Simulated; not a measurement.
# CH9NOSi2: molecular dynamics

Purpose: to follow the molecule's vibrations and see whether its bonds hold. The start is relaxed first. Runs: 166 steps of 1 fs at constant energy (fourth-order Milne integrator), with velocities drawn for 500 K; 166 steps of 0.25 fs at constant energy, with velocities drawn for 700 K; 166 steps of 0.5 fs under a Langevin thermostat at 300 K. SMILES of the start: CO[SiH2][SiH2]N.

Program: an electronic-structure code. Level of theory: RHF/6-31G. These are calculated values, not measurements.

## 1. The structure to begin with

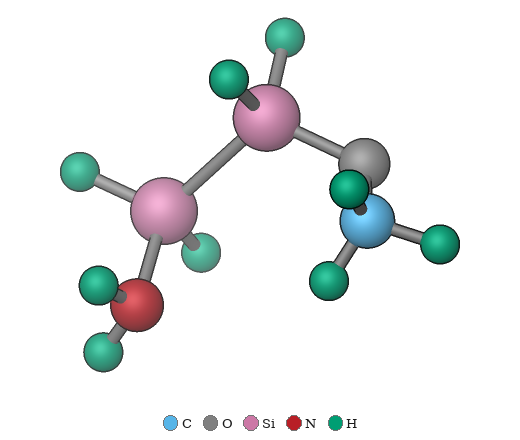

The starting structure, seen from a chosen angle (carbon blue, oxygen grey, silicon pink, nitrogen red, hydrogen teal).

As a file:

```xyz
14

C    -0.7292    2.0140    0.4999
O     0.0665    1.3416    1.3739
Si    1.1699    0.2999    0.7254
Si    0.3004   -1.6549   -0.0884
N    -0.8856   -1.4254   -1.3740
H    -1.3989    2.7504    1.0834
H    -0.1722    2.6706   -0.2115
H    -1.4077    1.4005   -0.0626
H     2.1985   -0.0190    1.8369
H     1.9209    0.9923   -0.3432
H     1.2410   -2.5675   -0.6377
H    -0.4967   -2.3889    0.9843
H    -1.4102   -2.2714   -1.5663
H    -0.4095   -1.1716   -2.1913
```

## 2. Relaxing the start

input.yaml reads:

```yaml
crystal:
  periodic: [false, false, false]
  atoms:
    - { symbol: C, position_ang: [-0.7292, 2.014, 0.4999] }
    - { symbol: O, position_ang: [0.0665, 1.3416, 1.3739] }
    - { symbol: Si, position_ang: [1.1699, 0.2999, 0.7254] }
    - { symbol: Si, position_ang: [0.3004, -1.6549, -0.0884] }
    - { symbol: "N", position_ang: [-0.8856, -1.4254, -1.374] }
    - { symbol: H, position_ang: [-1.3989, 2.7504, 1.0834] }
    - { symbol: H, position_ang: [-0.1722, 2.6706, -0.2115] }
    - { symbol: H, position_ang: [-1.4077, 1.4005, -0.0626] }
    - { symbol: H, position_ang: [2.1985, -0.019, 1.8369] }
    - { symbol: H, position_ang: [1.9209, 0.9923, -0.3432] }
    - { symbol: H, position_ang: [1.241, -2.5675, -0.6377] }
    - { symbol: H, position_ang: [-0.4967, -2.3889, 0.9843] }
    - { symbol: H, position_ang: [-1.4102, -2.2714, -1.5663] }
    - { symbol: H, position_ang: [-0.4095, -1.1716, -2.1913] }
basis:
  gaussian: { orbitals: "6-31G" }
hamiltonian:
  xc: hf
relax:
  f_tol: 0.02
  max_steps: 40
output:
  orbitals: {}
```

On the command line:

```bash
dft run input.yaml --threads 1 --pin off --max-ram 2048MiB --backend cpu --events-out ev --progress --plain --runs-dir out
```

The program printed, shortened:

```text
Warning: RAYON_NUM_THREADS=1 ignored (pool sized by the plan → 1); use --threads N
[...]
Functional definition: HF
[...]
975 factors; integrals over basis functions are off by at most 1.6e-4 eV
[...]
mean field -20410.79826673 eV, -750.0830013665 hartree, gradient 1.4e-5 eV, S^2 0.000000; 0 other end points of the search recorded, 0 dependent functions left out
[...]
reference -20410.79826673 eV, -750.0830013665 hartree; 29, 29 occupied and 42, 42 virtual orbitals, 975 factors
relax step   1: F+E_penalty+E_count = -20410.79826673 eV  Δ(F+E_penalty+E_count) = +0.000e0 eV  max|allowed force component| = 4.670e0 eV/Å  Δτ_max = 0.0000 Å  (27 SCF iters, accepted)
[...]
relax step   8: F+E_penalty+E_count = -20411.82869340 eV  Δ(F+E_penalty+E_count) = -1.595e-3 eV  max|allowed force component| = 1.737e-2 eV/Å  Δτ_max = 0.0391 Å  (25 SCF iters, accepted)
[...]
relax step   9: F+E_penalty+E_count = -20411.82995055 eV  Δ(F+E_penalty+E_count) = -1.257e-3 eV  max|allowed force component| = 6.275e-2 eV/Å  Δτ_max = 0.0796 Å  (26 SCF iters, accepted)
[...]
975 factors; integrals over basis functions are off by at most 1.6e-4 eV
mean field -20411.83060976 eV, -750.1209392730 hartree, gradient 8.3e-6 eV, S^2 0.000000; 0 other end points of the search recorded, 0 dependent functions left out
[...]
reference -20411.83060976 eV, -750.1209392730 hartree; 29, 29 occupied and 42, 42 virtual orbitals, 975 factors
```

## 3. The log goes on: start relaxed

The log, continued:

```text
relax step  10: F+E_penalty+E_count = -20411.83060976 eV  Δ(F+E_penalty+E_count) = -6.592e-4 eV  max|allowed force component| = 4.952e-2 eV/Å  Δτ_max = 0.0314 Å  (26 SCF iters, accepted)
these checks for a lower state are left out or cut short: starts, cluster_reference, orbital_swaps, neighbouring_geometries, increment
975 factors; integrals over basis functions are off by at most 1.6e-4 eV
mean field -20411.83026262 eV, -750.1209265157 hartree, gradient 8.5e-6 eV, S^2 0.000000; 0 other end points of the search recorded, 0 dependent functions left out
the calculation of the forces begins
reference -20411.83026262 eV, -750.1209265157 hartree; 29, 29 occupied and 42, 42 virtual orbitals, 975 factors
relax step  11: F+E_penalty+E_count = -20411.83026262 eV  Δ(F+E_penalty+E_count) = +3.471e-4 eV  max|allowed force component| = 7.334e-2 eV/Å  Δτ_max = 0.0759 Å  (26 SCF iters, rejected (line search))
these checks for a lower state are left out or cut short: starts, cluster_reference, orbital_swaps, neighbouring_geometries, increment
975 factors; integrals over basis functions are off by at most 1.6e-4 eV
mean field -20411.83124540 eV, -750.1209626323 hartree, gradient 8.3e-6 eV, S^2 0.000000; 0 other end points of the search recorded, 0 dependent functions left out
the calculation of the forces begins
reference -20411.83124540 eV, -750.1209626323 hartree; 29, 29 occupied and 42, 42 virtual orbitals, 975 factors
relax step  12: F+E_penalty+E_count = -20411.83124540 eV  Δ(F+E_penalty+E_count) = -6.356e-4 eV  max|allowed force component| = 3.373e-2 eV/Å  Δτ_max = 0.0378 Å  (26 SCF iters, accepted)
these checks for a lower state are left out or cut short: starts, cluster_reference, orbital_swaps, neighbouring_geometries, increment
975 factors; integrals over basis functions are off by at most 1.6e-4 eV
mean field -20411.83132865 eV, -750.1209656917 hartree, gradient 2.6e-5 eV, S^2 0.000000; 0 other end points of the search recorded, 0 dependent functions left out
the calculation of the forces begins
reference -20411.83132865 eV, -750.1209656917 hartree; 29, 29 occupied and 42, 42 virtual orbitals, 975 factors
relax step  13: F+E_penalty+E_count = -20411.83132865 eV  Δ(F+E_penalty+E_count) = -8.325e-5 eV  max|allowed force component| = 5.881e-2 eV/Å  Δτ_max = 0.0515 Å  (25 SCF iters, accepted)
these checks for a lower state are left out or cut short: starts, cluster_reference, orbital_swaps, neighbouring_geometries, increment
975 factors; integrals over basis functions are off by at most 1.6e-4 eV
mean field evaluation 96: about -20411.8221 eV, gradient 6.1e-1 eV
mean field -20411.83149593 eV, -750.1209718392 hartree, gradient 8.2e-6 eV, S^2 0.000000; 0 other end points of the search recorded, 0 dependent functions left out
the calculation of the forces begins
reference -20411.83149593 eV, -750.1209718392 hartree; 29, 29 occupied and 42, 42 virtual orbitals, 975 factors
relax step  14: F+E_penalty+E_count = -20411.83149593 eV  Δ(F+E_penalty+E_count) = -1.673e-4 eV  max|allowed force component| = 3.642e-2 eV/Å  Δτ_max = 0.0211 Å  (26 SCF iters, accepted)
these checks for a lower state are left out or cut short: starts, cluster_reference, orbital_swaps, neighbouring_geometries, increment
975 factors; integrals over basis functions are off by at most 1.6e-4 eV
mean field -20411.83146357 eV, -750.1209706497 hartree, gradient 8.3e-6 eV, S^2 0.000000; 0 other end points of the search recorded, 0 dependent functions left out
the calculation of the forces begins
reference -20411.83146357 eV, -750.1209706497 hartree; 29, 29 occupied and 42, 42 virtual orbitals, 975 factors
relax step  15: F+E_penalty+E_count = -20411.83146357 eV  Δ(F+E_penalty+E_count) = +3.237e-5 eV  max|allowed force component| = 8.092e-2 eV/Å  Δτ_max = 0.0303 Å  (26 SCF iters, rejected (line search))
these checks for a lower state are left out or cut short: starts, cluster_reference, orbital_swaps, neighbouring_geometries, increment
975 factors; integrals over basis functions are off by at most 1.6e-4 eV
mean field -20411.83173835 eV, -750.1209807478 hartree, gradient 8.0e-6 eV, S^2 0.000000; 0 other end points of the search recorded, 0 dependent functions left out
the calculation of the forces begins
reference -20411.83173835 eV, -750.1209807478 hartree; 29, 29 occupied and 42, 42 virtual orbitals, 975 factors
relax step  16: F+E_penalty+E_count = -20411.83173835 eV  Δ(F+E_penalty+E_count) = -2.424e-4 eV  max|allowed force component| = 1.474e-2 eV/Å  Δτ_max = 0.0090 Å  (27 SCF iters, accepted)
975 factors; integrals over basis functions are off by at most 1.6e-4 eV
mean field evaluation 128: about -20411.8317 eV, gradient 1.8e-5 eV
mean field -20411.83173835 eV, -750.1209807478 hartree, gradient 8.0e-6 eV, S^2 0.000000; 1 other end points of the search recorded, 0 dependent functions left out
the calculation of the forces begins
reference -20411.83173835 eV, -750.1209807478 hartree; 29, 29 occupied and 42, 42 virtual orbitals, 975 factors
Total energy: -20411.83173835 eV, -750.1209807478 hartree
Atom 0 at    -0.879470     2.066938     0.534663 Å, force    -0.002570     0.001547    -0.010453 eV/Å
Atom 1 at     0.179649     1.388899     1.196521 Å, force     0.008115    -0.004639    -0.001307 eV/Å
Atom 2 at     1.324596     0.248226     0.635639 Å, force    -0.003693     0.014741     0.009027 eV/Å
Atom 3 at     0.282204    -1.776948    -0.038868 Å, force    -0.013143    -0.010391    -0.007998 eV/Å
Atom 4 at    -0.662095    -1.507022    -1.510852 Å, force     0.006183    -0.002696     0.010991 eV/Å
Atom 5 at    -1.370067     2.692844     1.262941 Å, force     0.001668    -0.000691     0.002901 eV/Å
Atom 6 at    -0.500229     2.690166    -0.268412 Å, force    -0.001379    -0.004563     0.004958 eV/Å
Atom 7 at    -1.598302     1.366060     0.125340 Å, force     0.001581     0.001687     0.000673 eV/Å
Atom 8 at     2.258611     0.010730     1.768018 Å, force    -0.002107     0.000123    -0.005408 eV/Å
Atom 9 at     2.090546     0.831272    -0.516195 Å, force    -0.000327    -0.001208     0.001958 eV/Å
Atom 10 at     1.355432    -2.815281    -0.195376 Å, force    -0.001444     0.000099     0.000504 eV/Å
Atom 11 at    -0.653329    -2.269715     1.014892 Å, force     0.004623     0.003631    -0.006551 eV/Å
Atom 12 at    -1.476838    -2.035381    -1.724466 Å, force     0.001289    -0.000175     0.003702 eV/Å
Atom 13 at    -0.363505    -0.920186    -2.255044 Å, force     0.001205     0.002535    -0.002996 eV/Å
Dipole moment:    -0.168698    -0.085351    -0.475183 e Å
```

Wall time 28 s (1 thread of Intel Xeon 6975P-C (Granite Rapids), shared host); peak memory 0.16 GiB.

Step by step:

```
step  energy from step 1 (eV)  largest force component (eV/Å)
   1                   0.0000                          4.6700
   2                  -0.7809                          1.5607
   3                  -0.9122                          1.3009
   4                  -0.9802                          0.9196
   5                  -1.0125                          0.4324
   6                  -1.0248                          0.2403
   7                  -1.0288                          0.0628
   8                  -1.0304                          0.0174
   9                  -1.0317                          0.0628
  10                  -1.0323                          0.0495
 11x                  -1.0320                          0.0733
  12                  -1.0330                          0.0337
  13                  -1.0331                          0.0588
  14                  -1.0332                          0.0364
 15x                  -1.0332                          0.0809
  16                  -1.0335                          0.0147
```

Step 1 is the start. 2 steps were tried and not accepted (11, 15; marked x where the table lists them).

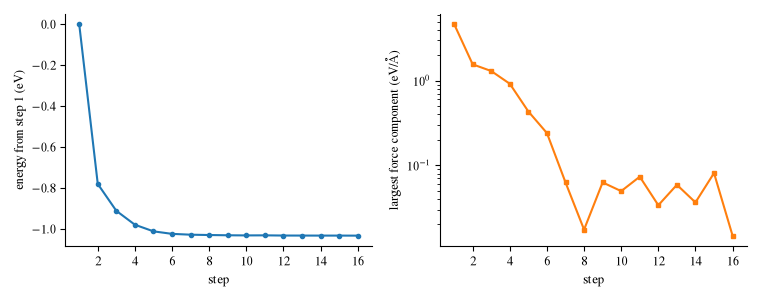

How energy and force went from step to step.

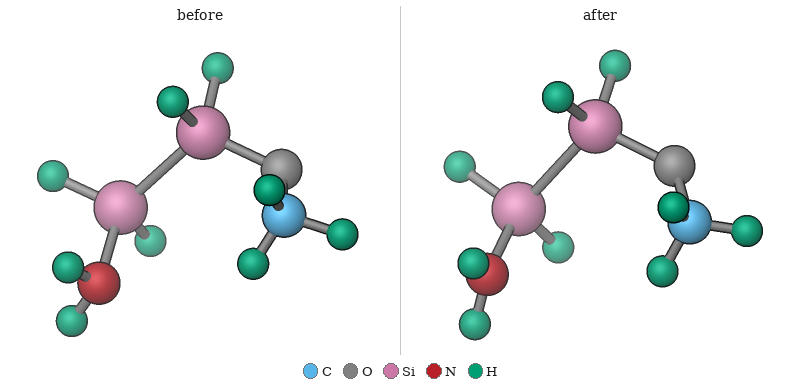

Before and after, at one scale.

After: Bond lengths: C1–O2 1.421 Å, O2–Si3 1.711 Å, Si3–Si4 2.375 Å, Si4–N5 1.770 Å, C1–H6 1.078 Å, C1–H7 1.085 Å, C1–H8 1.084 Å, Si3–H9 1.487 Å, Si3–H10 1.501 Å, Si4–H11 1.501 Å, Si4–H12 1.493 Å, N5–H13 0.994 Å, N5–H14 0.994 Å. Angles (14 of 22 angles, heavy atoms first): C1–O2–Si3 131.6°, O2–Si3–Si4 111.6°, Si3–Si4–N5 109.9°, O2–C1–H6 107.5°, O2–C1–H7 111.0°, O2–C1–H8 111.2°, O2–Si3–H9 106.1°, O2–Si3–H10 109.5°, Si4–Si3–H9 110.8°, Si4–Si3–H10 109.7°, Si3–Si4–H11 107.8°, Si3–Si4–H12 110.9°, N5–Si4–H11 113.6°, N5–Si4–H12 107.6°.

## 4. Run 1

166 steps of 1 fs at constant energy (fourth-order milne integrator), with velocities drawn for 500 K, from the relaxed start. H is given a mass of 2.014 u.

input.yaml reads:

```yaml
crystal:
  periodic: [false, false, false]
  atoms:
    - { symbol: C, position_ang: [-0.87947, 2.066938, 0.534663] }
    - { symbol: O, position_ang: [0.179649, 1.388899, 1.196521] }
    - { symbol: Si, position_ang: [1.324596, 0.248226, 0.635639] }
    - { symbol: Si, position_ang: [0.282204, -1.776948, -0.038868] }
    - { symbol: "N", position_ang: [-0.662095, -1.507022, -1.510852] }
    - { symbol: H, position_ang: [-1.370067, 2.692844, 1.262941] }
    - { symbol: H, position_ang: [-0.500229, 2.690166, -0.268412] }
    - { symbol: H, position_ang: [-1.598302, 1.36606, 0.12534] }
    - { symbol: H, position_ang: [2.258611, 0.01073, 1.768018] }
    - { symbol: H, position_ang: [2.090546, 0.831272, -0.516195] }
    - { symbol: H, position_ang: [1.355432, -2.815281, -0.195376] }
    - { symbol: H, position_ang: [-0.653329, -2.269715, 1.014892] }
    - { symbol: H, position_ang: [-1.476838, -2.035381, -1.724466] }
    - { symbol: H, position_ang: [-0.363505, -0.920186, -2.255044] }
basis:
  gaussian: { orbitals: "6-31G" }
hamiltonian:
  xc: hf
md:
  timestep: 1.0
  n_steps: 166
  ensemble: nve_milne
  temperature: 500.0
  initial_velocities: maxwell_boltzmann
  seed: 923563
  masses: [{ species: H, mass: 2.014 }]
```

On the command line:

```bash
dft run input.yaml --threads 1 --pin off --max-ram 2048MiB --backend cpu --events-out ev --progress --plain --runs-dir out
```

The program printed, shortened:

```text
Warning: RAYON_NUM_THREADS=1 ignored (pool sized by the plan → 1); use --threads N
[...]
[... 1 set-up line as earlier in the session ...]
[...]
973 factors; integrals over basis functions are off by at most 1.6e-4 eV
[...]
mean field -20411.83172223 eV, -750.1209801555 hartree, gradient 1.8e-5 eV, S^2 0.000000; 0 other end points of the search recorded, 0 dependent functions left out
[...]
reference -20411.83172223 eV, -750.1209801555 hartree; 29, 29 occupied and 42, 42 virtual orbitals, 973 factors
[...]
md step    60: t =    60.00 fs  T =   223.1 K  F+E_penalty+E_count = -20411.40211308 eV  E_kin = 0.346048 eV  conserved = -20411.05606476 eV  (26 SCF iters)
[...]
md step    80: t =    80.00 fs  T =   269.7 K  F+E_penalty+E_count = -20411.47444009 eV  E_kin = 0.418407 eV  conserved = -20411.05603315 eV  (26 SCF iters)
md step    81: t =    81.00 fs  T =   305.7 K  F+E_penalty+E_count = -20411.53053448 eV  E_kin = 0.474240 eV  conserved = -20411.05629473 eV  (26 SCF iters)
```

## 5. The output, continued: dynamics from the start

The log, continued, shortened:

```text
md step    82: t =    82.00 fs  T =   333.5 K  F+E_penalty+E_count = -20411.57334588 eV  E_kin = 0.517275 eV  conserved = -20411.05607111 eV  (25 SCF iters)
[...]
md step   103: t =   103.00 fs  T =   288.9 K  F+E_penalty+E_count = -20411.50387717 eV  E_kin = 0.448126 eV  conserved = -20411.05575140 eV  (26 SCF iters)
[...]
Atom 10 at     1.635212    -2.160639    -1.221436 Å, force     0.257297    -0.079903     0.057116 eV/Å
Atom 11 at     0.411425    -2.944046     0.681590 Å, force    -0.023867    -0.169178     0.418549 eV/Å
Atom 12 at    -1.787829    -2.035555    -0.837370 Å, force     1.009877     0.513481    -0.339880 eV/Å
Atom 13 at    -0.957623    -1.132065    -2.006756 Å, force    -0.008258    -0.507298     0.898731 eV/Å
Dipole moment:    -0.027594     0.133522    -0.332350 e Å
```

Wall time 3.8 min (1 thread of Intel Xeon 6975P-C (Granite Rapids), shared host); peak memory 0.16 GiB.

## 6. The trajectory

One step in 9; energies are changes from step 0:

```
time (fs)  T (K)  potential energy change (meV/atom)  total energy change (meV/atom)
      0.0    500                                 0.0                            0.00
      9.0    258                                26.8                            0.02
     18.0    287                                23.7                            0.02
     27.0    245                                28.3                           -0.01
     36.0    222                                30.8                            0.00
     45.0    251                                27.6                           -0.01
     54.0    285                                23.8                            0.00
     63.0    236                                29.3                           -0.02
     72.0    280                                24.4                            0.03
     81.0    306                                21.5                           -0.01
     90.0    262                                26.4                           -0.01
     99.0    248                                28.0                            0.00
    108.0    182                                35.2                            0.00
    117.0    180                                35.4                            0.00
    126.0    240                                28.8                            0.00
    135.0    291                                23.2                           -0.01
    144.0    239                                28.9                           -0.01
    153.0    279                                24.4                            0.01
    162.0    175                                36.0                            0.02
    166.0    247                                28.0                            0.00
```

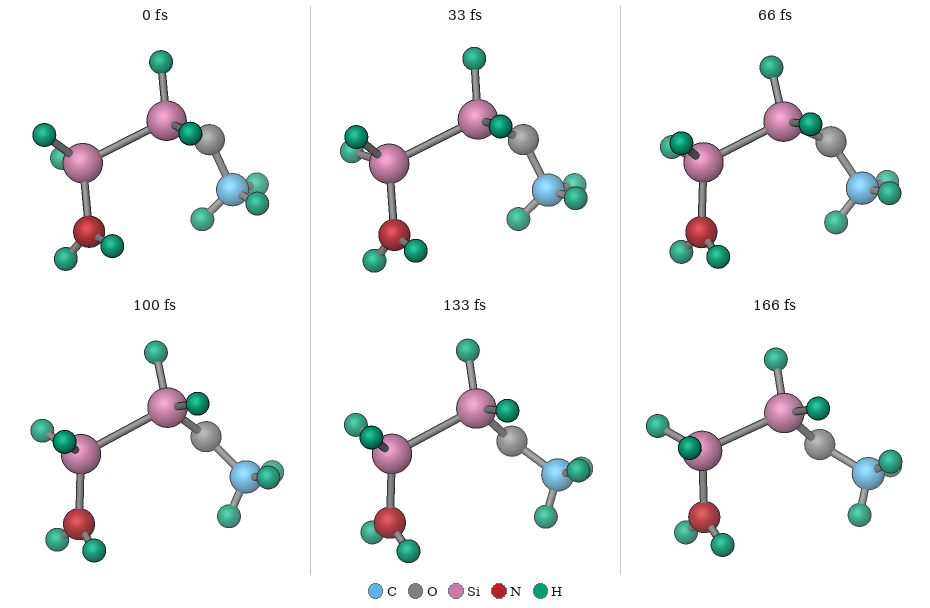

The system at six times, viewed from a chosen angle. Sticks join atoms within a bonding distance in each frame.

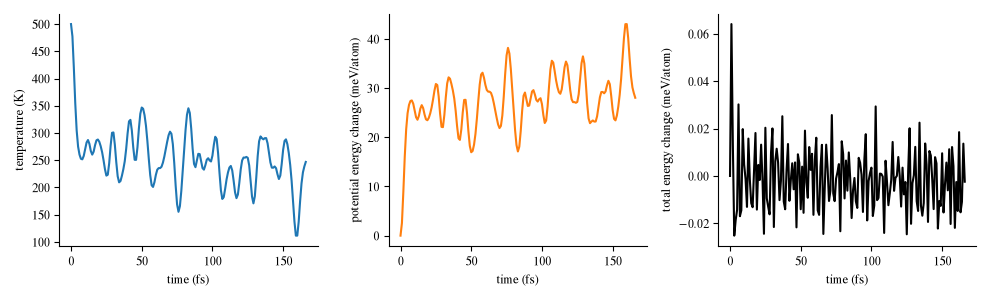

Traces against time; each panel has its own scale.

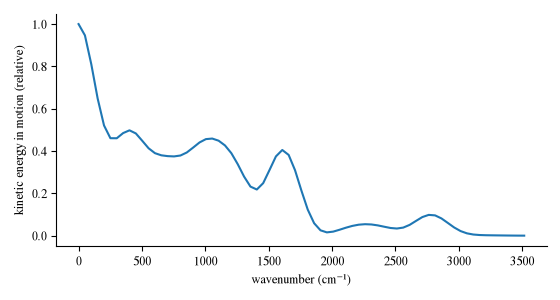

Power spectrum of the mass-weighted velocities; a run of 166 fs resolves no finer than about 400 cm⁻¹.

(Part 1 of 3 ends here.)
